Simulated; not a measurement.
## Geometry relaxation, with input and output: C3H4F2

The run: geometry relaxation of C3H4F2, SMILES CC(F)=CF. Method and program: B3LYP/6-31G*, RKS.

The geometry comes from this level: PBE0-D4/def2-TZVP. Figures and captions count atoms from 1; the log counts them from 0 in places.

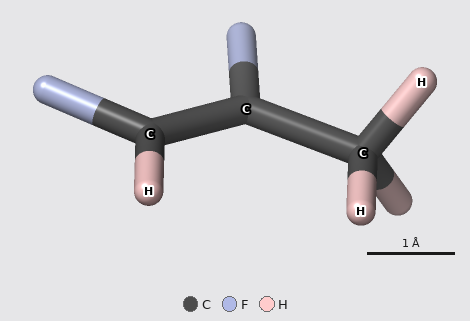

**Figure 1.** The structure as given in the input (stick view, seen at a tilt).

## Input file
```yaml
crystal:
  periodic: [false, false, false]
  atoms:
    - {symbol: C, position_ang: [0.766000, -0.538500, 0.678800]}
    - {symbol: C, position_ang: [0.118800, 0.302000, -0.350000]}
    - {symbol: F, position_ang: [0.973700, 0.962100, -1.142100]}
    - {symbol: C, position_ang: [-1.184900, 0.440400, -0.533100]}
    - {symbol: F, position_ang: [-1.690600, 1.221500, -1.488200]}
    - {symbol: H, position_ang: [1.405700, -1.291600, 0.210700]}
    - {symbol: H, position_ang: [1.392600, 0.072900, 1.333800]}
    - {symbol: H, position_ang: [0.016700, -1.045800, 1.286400]}
    - {symbol: H, position_ang: [-1.924000, -0.065400, 0.072700]}
basis:
  gaussian: {orbitals: "6-31G*"}
magnetization: {spin_polarized: false}
hamiltonian: {xc: {name: B3LYP}}
relax: {f_tol: 0.002}
output: {orbitals: {seedname: orbitals}}
```

Launched with:
```bash
dft run job.yaml --threads 1 --pin off --max-ram 3480MiB --events-out events.jsonl --progress --plain --runs-dir runs
```

## Log
```
The last accepted step is kept in runs//last_step.txt (removed where the run ends without a failure and the disk answers)
Functional definition: B3LYP
  name "B3LYP"
  parameter a0 = 0.2
  parameter ax = 0.72
  parameter ac = 0.81
  exchange = (1 - a0 - ax)*slater_x + ax*b88_x + a0*exact_x
  correlation = (1 - ac)*vwn_rpa_c + ac*lyp_c
903 factors; integrals over basis functions are off by at most 3.0e-4 eV
mean field evaluation 1: about -8605.2322 eV, gradient 4.1e1 eV
mean field evaluation 2: about -8605.5163 eV, gradient 3.8e1 eV
mean field evaluation 4: about -8608.7336 eV, gradient 1.9e0 eV
mean field evaluation 8: about -8608.7578 eV, gradient 7.7e-2 eV
mean field -8608.75785459 eV, -316.3660159304 hartree, gradient 2.5e-5 eV, S^2 0.000000; 0 other end points of the search recorded, 0 dependent functions left out
the calculation of the forces begins
reference -8608.75800740 eV, -316.3660215464 hartree; 20, 20 occupied and 63, 63 virtual orbitals, 903 factors
relax step   1: F+E_penalty+E_count = -8608.75785459 eV  Δ(F+E_penalty+E_count) = +0.000e0 eV  max|allowed force component| = 4.139e-1 eV/Å  Δτ_max = 0.0000 Å  (25 SCF iters, accepted)
these checks for a lower state are left out or cut short: starts, cluster_reference, orbital_swaps, neighbouring_geometries, increment
903 factors; integrals over basis functions are off by at most 3.0e-4 eV
mean field evaluation 16: about -8608.7518 eV, gradient 9.1e-1 eV
mean field -8608.76952111 eV, -316.3664446673 hartree, gradient 1.6e-5 eV, S^2 0.000000; 0 other end points of the search recorded, 0 dependent functions left out
the calculation of the forces begins
reference -8608.76967415 eV, -316.3664502914 hartree; 20, 20 occupied and 63, 63 virtual orbitals, 903 factors
relax step   2: F+E_penalty+E_count = -8608.76952111 eV  Δ(F+E_penalty+E_count) = -1.167e-2 eV  max|allowed force component| = 1.608e-1 eV/Å  Δτ_max = 0.0144 Å  (30 SCF iters, accepted)
these checks for a lower state are left out or cut short: starts, cluster_reference, orbital_swaps, neighbouring_geometries, increment
903 factors; integrals over basis functions are off by at most 3.1e-4 eV
mean field -8608.77109272 eV, -316.3665024228 hartree, gradient 2.6e-5 eV, S^2 0.000000; 0 other end points of the search recorded, 0 dependent functions left out
the calculation of the forces begins
reference -8608.77124582 eV, -316.3665080490 hartree; 20, 20 occupied and 63, 63 virtual orbitals, 903 factors
relax step   3: F+E_penalty+E_count = -8608.77109272 eV  Δ(F+E_penalty+E_count) = -1.572e-3 eV  max|allowed force component| = 2.805e-2 eV/Å  Δτ_max = 0.0057 Å  (23 SCF iters, accepted)
these checks for a lower state are left out or cut short: starts, cluster_reference, orbital_swaps, neighbouring_geometries, increment
903 factors; integrals over basis functions are off by at most 3.1e-4 eV
mean field evaluation 32: about -8608.7711 eV, gradient 4.4e-5 eV
mean field -8608.77114397 eV, -316.3665043061 hartree, gradient 4.4e-5 eV, S^2 0.000000; 0 other end points of the search recorded, 0 dependent functions left out
the calculation of the forces begins
reference -8608.77129705 eV, -316.3665099318 hartree; 20, 20 occupied and 63, 63 virtual orbitals, 903 factors
relax step   4: F+E_penalty+E_count = -8608.77114397 eV  Δ(F+E_penalty+E_count) = -5.125e-5 eV  max|allowed force component| = 1.059e-2 eV/Å  Δτ_max = 0.0022 Å  (20 SCF iters, accepted)
these checks for a lower state are left out or cut short: starts, cluster_reference, orbital_swaps, neighbouring_geometries, increment
903 factors; integrals over basis functions are off by at most 3.1e-4 eV
mean field -8608.77114855 eV, -316.3665044746 hartree, gradient 9.0e-6 eV, S^2 0.000000; 0 other end points of the search recorded, 0 dependent functions left out
the calculation of the forces begins
reference -8608.77130160 eV, -316.3665100991 hartree; 20, 20 occupied and 63, 63 virtual orbitals, 903 factors
relax step   5: F+E_penalty+E_count = -8608.77114855 eV  Δ(F+E_penalty+E_count) = -4.586e-6 eV  max|allowed force component| = 2.000e-2 eV/Å  Δτ_max = 0.0041 Å  (22 SCF iters, accepted)
these checks for a lower state are left out or cut short: starts, cluster_reference, orbital_swaps, neighbouring_geometries, increment
903 factors; integrals over basis functions are off by at most 3.1e-4 eV
mean field -8608.77116696 eV, -316.3665051510 hartree, gradient 3.0e-5 eV, S^2 0.000000; 0 other end points of the search recorded, 0 dependent functions left out
the calculation of the forces begins
reference -8608.77132003 eV, -316.3665107764 hartree; 20, 20 occupied and 63, 63 virtual orbitals, 903 factors
relax step   6: F+E_penalty+E_count = -8608.77116696 eV  Δ(F+E_penalty+E_count) = -1.841e-5 eV  max|allowed force component| = 4.333e-3 eV/Å  Δτ_max = 0.0021 Å  (19 SCF iters, accepted)
these checks for a lower state are left out or cut short: starts, cluster_reference, orbital_swaps, neighbouring_geometries, increment
903 factors; integrals over basis functions are off by at most 3.1e-4 eV
mean field -8608.77116781 eV, -316.3665051823 hartree, gradient 2.2e-5 eV, S^2 0.000000; 0 other end points of the search recorded, 0 dependent functions left out
the calculation of the forces begins
reference -8608.77132088 eV, -316.3665108077 hartree; 20, 20 occupied and 63, 63 virtual orbitals, 903 factors
relax step   7: F+E_penalty+E_count = -8608.77116781 eV  Δ(F+E_penalty+E_count) = -8.510e-7 eV  max|allowed force component| = 2.360e-3 eV/Å  Δτ_max = 0.0006 Å  (19 SCF iters, accepted)
these checks for a lower state are left out or cut short: starts, cluster_reference, orbital_swaps, neighbouring_geometries, increment
903 factors; integrals over basis functions are off by at most 3.1e-4 eV
mean field -8608.77116831 eV, -316.3665052006 hartree, gradient 2.5e-5 eV, S^2 0.000000; 0 other end points of the search recorded, 0 dependent functions left out
the calculation of the forces begins
reference -8608.77132138 eV, -316.3665108259 hartree; 20, 20 occupied and 63, 63 virtual orbitals, 903 factors
relax step   8: F+E_penalty+E_count = -8608.77116831 eV  Δ(F+E_penalty+E_count) = -4.971e-7 eV  max|allowed force component| = 4.393e-4 eV/Å  Δτ_max = 0.0002 Å  (17 SCF iters, accepted)
903 factors; integrals over basis functions are off by at most 3.1e-4 eV
mean field evaluation 64: about -8608.7712 eV, gradient 1.8e-3 eV
```

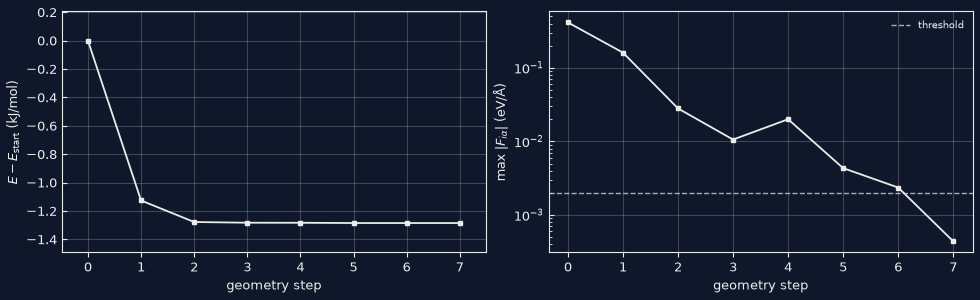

**Figure 2.** Progress of the relaxation, step by step (the first geometry is step 0 here and step 1 in the log).

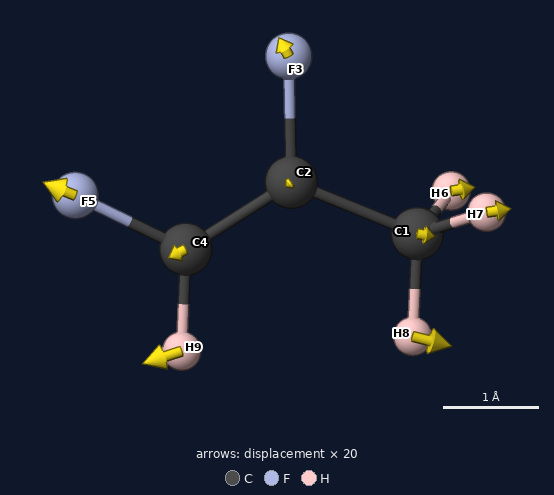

**Figure 3.** The starting structure with the displacements as yellow arrows, magnified 20 times (ball-and-stick view, seen at a tilt). The two geometries are laid on each other by the best rigid fit. The largest moves after the best rigid fit, 0.023 Å, are those of H8 and H9. Largest moves by element: H 0.023 Å, F 0.020 Å, C 0.011 Å. Distances before and after: C2–F3 1.339 → 1.352 Å, C4–F5 1.333 → 1.346 Å, C1–C2 1.478 → 1.490 Å, C2–C4 1.324 → 1.330 Å. Over 7 geometry steps the energy falls by 1.28 kJ/mol. Largest force component: 0.41 eV/Å at the start, 0.00044 eV/Å at the end. (Atoms are counted from 1 in the order of the input.)

```
mean field -8608.77116831 eV, -316.3665052006 hartree, gradient 2.5e-5 eV, S^2 0.000000; 1 other end points of the search recorded, 0 dependent functions left out
the calculation of the forces begins
reference -8608.77132138 eV, -316.3665108259 hartree; 20, 20 occupied and 63, 63 virtual orbitals, 903 factors
Total energy: -8608.77132138 eV, -316.3665108259 hartree
Atom 0 at     0.772285    -0.543504     0.684932 Å, force     0.000041     0.000195    -0.000062 eV/Å
Atom 1 at     0.114732     0.302177    -0.350198 Å, force     0.000231     0.000131    -0.000439 eV/Å
Atom 2 at     0.976320     0.969532    -1.151053 Å, force    -0.000310    -0.000180     0.000296 eV/Å
Atom 3 at    -1.195358     0.442087    -0.535405 Å, force    -0.000089    -0.000322     0.000310 eV/Å
Atom 4 at    -1.699128     1.232680    -1.501845 Å, force    -0.000014     0.000101    -0.000084 eV/Å
Atom 5 at     1.416900    -1.297053     0.216099 Å, force     0.000064    -0.000025     0.000045 eV/Å
Atom 6 at     1.403822     0.068792     1.340235 Å, force     0.000123    -0.000127     0.000128 eV/Å
Atom 7 at     0.028985    -1.057545     1.300849 Å, force    -0.000027     0.000049    -0.000033 eV/Å
Atom 8 at    -1.944558    -0.059566     0.065386 Å, force    -0.000019     0.000178    -0.000160 eV/Å
Dipole moment:     0.005928    -0.336498     0.408916 e Å
```

## Trajectory as extended XYZ (Å, eV, eV/Å), 8 frames, from step=1 to step=8
```
9
Properties=species:S:1:pos:R:3:forces:R:3 step=1 energy=-8608.75785
C     0.7660   -0.5385    0.6788    0.0523  -0.1129   0.1367
C     0.1188    0.3020   -0.3500   -0.0632  -0.0919   0.1122
F     0.9737    0.9621   -1.1421    0.3830   0.2993  -0.3594
C    -1.1849    0.4404   -0.5331   -0.1905  -0.2496   0.2995
F    -1.6906    1.2215   -1.4882   -0.2307   0.3388  -0.4139
H     1.4057   -1.2916    0.2107    0.0941  -0.0941  -0.0120
H     1.3926    0.0729    1.3338    0.0931   0.0314   0.0910
H     0.0167   -1.0458    1.2864   -0.0478  -0.0847   0.1024
H    -1.9240   -0.0654    0.0727   -0.0903  -0.0362   0.0435
9
Properties=species:S:1:pos:R:3:forces:R:3 step=2 energy=-8608.76952
C     0.7692   -0.5413    0.6822    0.0410  -0.0501   0.0610
C     0.1173    0.3035   -0.3519   -0.1256  -0.0406   0.0477
F     0.9766    0.9677   -1.1489    0.1464   0.1120  -0.1344
C    -1.1923    0.4427   -0.5362    0.0320  -0.1311   0.1608
F    -1.6994    1.2288   -1.4970   -0.0847   0.1304  -0.1598
H     1.4132   -1.2960    0.2164    0.0213  -0.0237  -0.0143
H     1.4000    0.0683    1.3393    0.0210   0.0189   0.0208
H     0.0242   -1.0535    1.2958   -0.0214  -0.0177   0.0213
H    -1.9348   -0.0626    0.0693   -0.0300   0.0019  -0.0031
9
Properties=species:S:1:pos:R:3:forces:R:3 step=3 energy=-8608.77109
C     0.7710   -0.5430    0.6843    0.0201  -0.0087   0.0112
C     0.1159    0.3034   -0.3516   -0.0237  -0.0002  -0.0001
F     0.9780    0.9701   -1.1517    0.0068   0.0055  -0.0063
C    -1.1946    0.4428   -0.5361    0.0218  -0.0246   0.0281
F    -1.7018    1.2320   -1.5011   -0.0041   0.0089  -0.0101
H     1.4159   -1.2976    0.2171   -0.0046   0.0046  -0.0024
H     1.4028    0.0679    1.3410   -0.0045   0.0013  -0.0049
H     0.0268   -1.0565    1.2996   -0.0018   0.0030  -0.0036
H    -1.9400   -0.0614    0.0676   -0.0100   0.0103  -0.0118
9
Properties=species:S:1:pos:R:3:forces:R:3 step=4 energy=-8608.77114
C     0.7717   -0.5433    0.6846    0.0060  -0.0014   0.0011
C     0.1154    0.3028   -0.3511   -0.0031   0.0022  -0.0021
F     0.9777    0.9699   -1.1515   -0.0043  -0.0014   0.0013
C    -1.1949    0.4423   -0.5359    0.0088  -0.0067   0.0106
F    -1.7011    1.2324   -1.5014    0.0025  -0.0008   0.0001
H     1.4163   -1.2974    0.2166   -0.0020   0.0023  -0.0003
H     1.4031    0.0684    1.3408   -0.0021   0.0001  -0.0025
H     0.0275   -1.0569    1.3000    0.0004   0.0010  -0.0012
H    -1.9418   -0.0606    0.0668   -0.0061   0.0048  -0.0070
9
Properties=species:S:1:pos:R:3:forces:R:3 step=5 energy=-8608.77115
C     0.7718   -0.5436    0.6851    0.0200  -0.0043   0.0059
C     0.1145    0.3019   -0.3499   -0.0165   0.0048  -0.0065
F     0.9762    0.9693   -1.1508    0.0030  -0.0019   0.0024
C    -1.1955    0.4423   -0.5356    0.0065   0.0001   0.0002
F    -1.6987    1.2331   -1.5022   -0.0003  -0.0009   0.0009
H     1.4166   -1.2968    0.2154   -0.0009   0.0042   0.0054
H     1.4035    0.0695    1.3398   -0.0008  -0.0064  -0.0029
H     0.0303   -1.0588    1.3023   -0.0054   0.0060  -0.0073
H    -1.9447   -0.0592    0.0650   -0.0057  -0.0016   0.0018
9
Properties=species:S:1:pos:R:3:forces:R:3 step=6 energy=-8608.77117
C     0.7724   -0.5435    0.6849   -0.0015  -0.0003   0.0018
C     0.1145    0.3022   -0.3500    0.0043   0.0005  -0.0018
F     0.9763    0.9694   -1.1509   -0.0014   0.0010  -0.0004
C    -1.1955    0.4423   -0.5353   -0.0007  -0.0020  -0.0015
F    -1.6991    1.2327   -1.5020    0.0008   0.0003   0.0010
H     1.4170   -1.2970    0.2161   -0.0012   0.0003  -0.0008
H     1.4041    0.0687    1.3402   -0.0009   0.0002  -0.0001
H     0.0292   -1.0575    1.3009    0.0004  -0.0005   0.0007
H    -1.9449   -0.0596    0.0651    0.0000   0.0005   0.0012
9
Properties=species:S:1:pos:R:3:forces:R:3 step=7 energy=-8608.77117
C     0.7723   -0.5435    0.6849   -0.0005  -0.0007  -0.0006
C     0.1147    0.3021   -0.3503    0.0010   0.0012   0.0004
F     0.9763    0.9696   -1.1510   -0.0005  -0.0005  -0.0003
C    -1.1954    0.4419   -0.5356   -0.0003   0.0009   0.0024
F    -1.6992    1.2328   -1.5018   -0.0001  -0.0002  -0.0010
H     1.4170   -1.2970    0.2162    0.0002  -0.0004   0.0001
H     1.4038    0.0688    1.3403   -0.0001   0.0004   0.0000
H     0.0289   -1.0575    1.3008    0.0002  -0.0002   0.0002
H    -1.9445   -0.0594    0.0655    0.0002  -0.0005  -0.0011
9
Properties=species:S:1:pos:R:3:forces:R:3 step=8 energy=-8608.77117
C     0.7723   -0.5435    0.6849    0.0000   0.0002  -0.0001
C     0.1147    0.3022   -0.3502    0.0002   0.0001  -0.0004
F     0.9763    0.9695   -1.1511   -0.0003  -0.0002   0.0003
C    -1.1954    0.4421   -0.5354   -0.0001  -0.0003   0.0003
F    -1.6991    1.2327   -1.5018    0.0000   0.0001  -0.0001
H     1.4169   -1.2971    0.2161    0.0001   0.0000   0.0000
H     1.4038    0.0688    1.3402    0.0001  -0.0001   0.0001
H     0.0290   -1.0575    1.3008    0.0000   0.0000   0.0000
H    -1.9446   -0.0596    0.0654    0.0000   0.0002  -0.0002
```

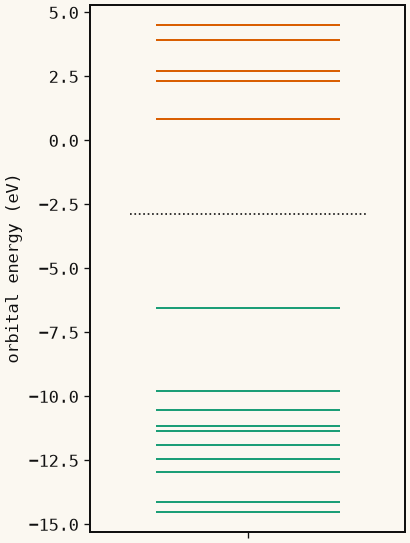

**Figure 4.** Orbital energies near the frontier; the dotted line parts filled from empty levels, and levels within 0.02 eV of each other stand side by side. Highest filled −6.54 eV, lowest empty 0.83 eV, 7.37 eV apart.

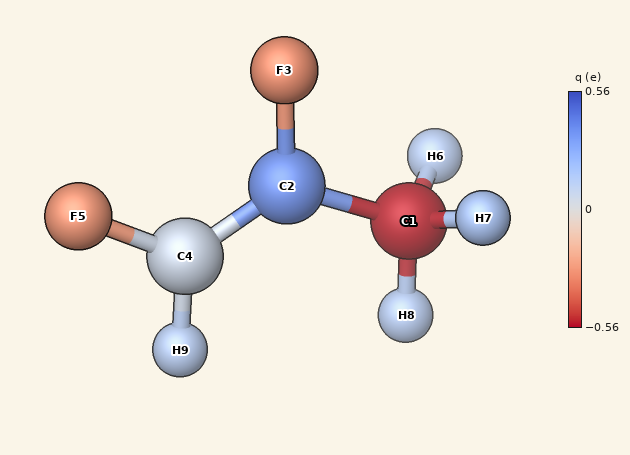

**Figure 5.** Mulliken charges, as the colour of each atom (ball-and-stick view, seen at a tilt; atoms are numbered from 1 in the order of the input; Mulliken charges depend strongly on the basis). By element: C −0.53 to +0.36, F −0.29 to −0.27 and H +0.14 to +0.18 e.

## Key numbers

```json
{"quantity": "outcome", "value": "converged"}
{"quantity": "total energy", "value": "−316.366511 hartree"}
{"quantity": "basis functions", "value": "83"}
{"quantity": "largest force", "value": "0.001 eV/Å"}
{"quantity": "SCF solution under orbital rotations", "value": "stable"}
{"quantity": "HOMO", "value": "−6.54 eV"}
{"quantity": "LUMO", "value": "0.83 eV"}
{"quantity": "dipole moment", "value": "2.54 D"}
{"quantity": "hardware", "value": "1 thread of Arm Neoverse V1, 24 GiB of memory available, shared host"}
{"quantity": "wall time", "value": "28 s"}
{"quantity": "peak memory", "value": "0.16 GiB"}
```
